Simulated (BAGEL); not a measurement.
# CH5BN2 (SMILES B1NCN1) at PBE0/def2-SVPD (density fitting with qzvpp-jkfit)

Aim: the energy change on altering one bond length of CH5BN2 at PBE0/def2-SVPD (density fitting with qzvpp-jkfit), from 2 runs. 

The results are computed with BAGEL 1.2.2.

16 further runs of the same task are left out: 16 set aside as unsound or not needed.

### 1 The molecule

CH5BN2: 9 atoms, total charge 0, spin state singlet. As SMILES, `B1NCN1`. The shape is that of a PBE0-D4/def2-TZVP optimisation.

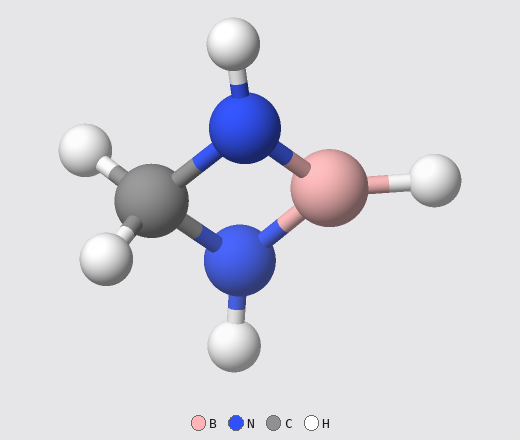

Viewed from a chosen angle; boron pink, nitrogen blue, carbon grey, hydrogen white.

### 2 The energy at PBE0/def2-SVPD (density fitting with qzvpp-jkfit)

File input.json:

```json
{ "bagel" : [

{
  "title" : "molecule",
  "basis" : "def2-svpd.json",
  "df_basis" : "qzvpp-jkfit",
  "angstrom" : "true",
  "geometry" : [
    { "atom" : "B", "xyz" : [      -0.538100,       0.903800,      -0.424200 ] },
    { "atom" : "N", "xyz" : [       0.763900,       0.350100,      -0.630900 ] },
    { "atom" : "C", "xyz" : [       0.430100,      -0.702400,       0.322000 ] },
    { "atom" : "N", "xyz" : [      -0.891500,      -0.116200,       0.513500 ] },
    { "atom" : "H", "xyz" : [      -1.109600,       1.851900,      -0.864600 ] },
    { "atom" : "H", "xyz" : [       1.686500,       0.722000,      -0.761500 ] },
    { "atom" : "H", "xyz" : [       0.420000,      -1.707100,      -0.117100 ] },
    { "atom" : "H", "xyz" : [       1.046900,      -0.704100,       1.228600 ] },
    { "atom" : "H", "xyz" : [      -1.719800,      -0.644400,       0.717000 ] }
  ]
},

{ "title" : "ks", "xc_func" : "pbe0" },

{ "title" : "print", "file" : "orbitals.molden", "orbitals" : "true" }

]}
```

The basis set def2-SVPD is read from a file made from the Basis Set Exchange's data (not shown).

Command:

```sh
$ BAGEL_NUM_THREADS=1 BAGEL input.json > input.out
```

Log:

```text
* using 1 threads per process

  ===============================================================
  ===============================================================

  *** Geometry ***

  { "atom" : "B", "xyz" : [     -1.016862,      1.707934,     -0.801622 ] },
  { "atom" : "N", "xyz" : [      1.443562,      0.661593,     -1.192228 ] },
  { "atom" : "C", "xyz" : [      0.812771,     -1.327344,      0.608492 ] },
  { "atom" : "N", "xyz" : [     -1.684691,     -0.219586,      0.970374 ] },
  { "atom" : "H", "xyz" : [     -2.096840,      3.499584,     -1.633857 ] },
  { "atom" : "H", "xyz" : [      3.187023,      1.364382,     -1.439026 ] },
  { "atom" : "H", "xyz" : [      0.793685,     -3.225951,     -0.221287 ] },
  { "atom" : "H", "xyz" : [      1.978354,     -1.330556,      2.321718 ] },
  { "atom" : "H", "xyz" : [     -3.249951,     -1.217740,      1.354934 ] },

  Number of auxiliary basis functions:      394

  Since a DF basis is specified, we compute 2- and 3-index integrals:
    o Being stored without compression. Storage requirement is 0.045 GB

  Number of basis functions:      120
  Number of electrons      :       30

    * METHOD: MOLECULE                             0.20

  *** Kohn-Sham DFT ***

    * Removing 17618 points whose weight is below 1.00e-10
    * Grid points: 116536

  === Nuclear Repulsion ===
   114.5976913755

       - DIIS with orbital gradients will be used.

  === KS iteration (pbe0 / def2-svpd.json) ===
      0       -147.85065855          0.11117299           0.47
      1       -134.90755587          0.16752111           0.46
      2       -154.17785967          0.12021574           0.46
      3       -173.54428344          0.05530086           0.47
      4       -174.90638614          0.02580662           0.46
      5       -174.90764064          0.02352298           0.47
      6       -175.01942902          0.01851223           0.48
      7       -175.15915539          0.00450213           0.48
      8       -175.16767879          0.00194431           0.48
      9       -175.16949732          0.00021264           0.48
     10       -175.16951979          0.00003483           0.47
     11       -175.16952013          0.00002463           0.47
     12       -175.16952037          0.00001132           0.48
     13       -175.16952044          0.00000202           0.47
     14       -175.16952044          0.00000057           0.48
     15       -175.16952044          0.00000037           0.48
     16       -175.16952044          0.00000006           0.47
     17       -175.16952044          0.00000002           0.47
     18       -175.16952044          0.00000001           0.47
    * SCF iteration converged.

    * Permanent dipole moment:
           (   -0.262469,     0.435438,    -0.202525) a.u.

    * METHOD: KS                                   9.77

    * METHOD: PRINT                                0.03

  ===============================================================
```

Wall time 10 s (1 thread of Arm Neoverse V1, shared host); peak memory 0.62 GiB.

### 3 The distorted shape

File dft.json:

```json
{ "bagel" : [

{
  "title" : "molecule",
  "basis" : "def2-svpd.json",
  "df_basis" : "qzvpp-jkfit",
  "angstrom" : true,
  "geometry" : [
    { "atom" : "B", "xyz" : [      -0.530020,       1.707544,      -0.072927 ] },
    { "atom" : "N", "xyz" : [       0.771980,       1.153844,      -0.279627 ] },
    { "atom" : "C", "xyz" : [       0.438180,       0.101344,       0.673273 ] },
    { "atom" : "N", "xyz" : [      -0.883420,       0.687544,       0.864773 ] },
    { "atom" : "H", "xyz" : [      -1.101520,       2.655644,      -0.513327 ] },
    { "atom" : "H", "xyz" : [       1.694580,       1.525744,      -0.410227 ] },
    { "atom" : "H", "xyz" : [       0.420000,      -1.707100,      -0.117100 ] },
    { "atom" : "H", "xyz" : [       1.054980,       0.099644,       1.579873 ] },
    { "atom" : "H", "xyz" : [      -1.711720,       0.159344,       1.068273 ] }
  ]
},

{
  "title" : "ks",
  "xc_func" : "pbe0"
},

{
  "title" : "print",
  "file" : "orbitals.molden",
  "orbitals" : true
}

]}
```

The basis set def2-SVPD is read from a file made from the Basis Set Exchange's data (not shown).

Command:

```sh
$ BAGEL_NUM_THREADS=1 BAGEL dft.json > dft.out
```

Log:

```text
* using 1 threads per process

  ===============================================================
  ===============================================================

  *** Geometry ***

  { "atom" : "B", "xyz" : [     -1.001593,      3.226791,     -0.137812 ] },
  { "atom" : "N", "xyz" : [      1.458831,      2.180449,     -0.528418 ] },
  { "atom" : "C", "xyz" : [      0.828040,      0.191512,      1.272302 ] },
  { "atom" : "N", "xyz" : [     -1.669422,      1.299270,      1.634184 ] },
  { "atom" : "H", "xyz" : [     -2.081571,      5.018440,     -0.970047 ] },
  { "atom" : "H", "xyz" : [      3.202292,      2.883238,     -0.775217 ] },
  { "atom" : "H", "xyz" : [      0.793685,     -3.225951,     -0.221287 ] },
  { "atom" : "H", "xyz" : [      1.993623,      0.188300,      2.985527 ] },
  { "atom" : "H", "xyz" : [     -3.234682,      0.301117,      2.018743 ] },

  Number of auxiliary basis functions:      394

  Since a DF basis is specified, we compute 2- and 3-index integrals:
    o Being stored without compression. Storage requirement is 0.045 GB

  Number of basis functions:      120
  Number of electrons      :       30

    * METHOD: MOLECULE                             0.20

  *** Kohn-Sham DFT ***

    * Removing 16717 points whose weight is below 1.00e-10
    * Grid points: 117437

  === Nuclear Repulsion ===
   112.0487651740

       - DIIS with orbital gradients will be used.

  === KS iteration (pbe0 / def2-svpd.json) ===
      0       -147.06180072          0.10729411           0.48
      1       -135.04342592          0.12334596           0.45
      2       -153.25513560          0.12022567           0.45
      3       -173.30596460          0.04164290           0.45
      4       -173.89471069          0.04181535           0.46
      5       -174.49702255          0.03049164           0.46
      6       -174.52540348          0.02989518           0.46
      7       -175.00335724          0.00953363           0.46
      8       -175.03964770          0.00446601           0.47
      9       -175.05158118          0.00129398           0.48
     10       -175.05234467          0.00068042           0.46
     11       -175.05259524          0.00011101           0.46
     12       -175.05260139          0.00006088           0.45
     13       -175.05260316          0.00003468           0.47
     14       -175.05260379          0.00000446           0.45
     15       -175.05260380          0.00000142           0.45
     16       -175.05260380          0.00000040           0.45
     17       -175.05260380          0.00000023           0.46
     18       -175.05260380          0.00000011           0.45
     19       -175.05260380          0.00000002           0.49
     20       -175.05260380          0.00000001           0.45
     21       -175.05260380          0.00000000           0.45
    * SCF iteration converged.

    * Permanent dipole moment:
           (   -0.147657,    -0.325157,    -0.295988) a.u.

    * METHOD: KS                                  10.94

    * METHOD: PRINT                                0.03

  ===============================================================
```

Wall time 11 s (1 thread of Arm Neoverse V1, shared host); peak memory 0.62 GiB.

### 4 Summary of results

Level: PBE0/def2-SVPD (density fitting with qzvpp-jkfit).

```
                                                         quantity          value
                                        first shape: total energy  -175.16952 Eh
                                       first shape: dipole moment         1.39 D
                                         first shape: HOMO energy       -7.06 eV
                                         first shape: LUMO energy        0.78 eV
                                       first shape: HOMO–LUMO gap        7.84 eV
                                    distorted shape: total energy  -175.05260 Eh
                                   distorted shape: dipole moment         1.18 D
                                     distorted shape: HOMO energy       -6.98 eV
                                     distorted shape: LUMO energy       -1.56 eV
                                   distorted shape: HOMO–LUMO gap        5.42 eV
energy change with the C3–H7 bond stretched from 1.097 to 1.974 Å       3.181 eV
```

In words: With the C3–H7 bond stretched from 1.097 to 1.974 Å the energy rises by 3.18 eV (73 kcal/mol). The first shape isn't relaxed at this level, so the change isn't measured from a minimum.
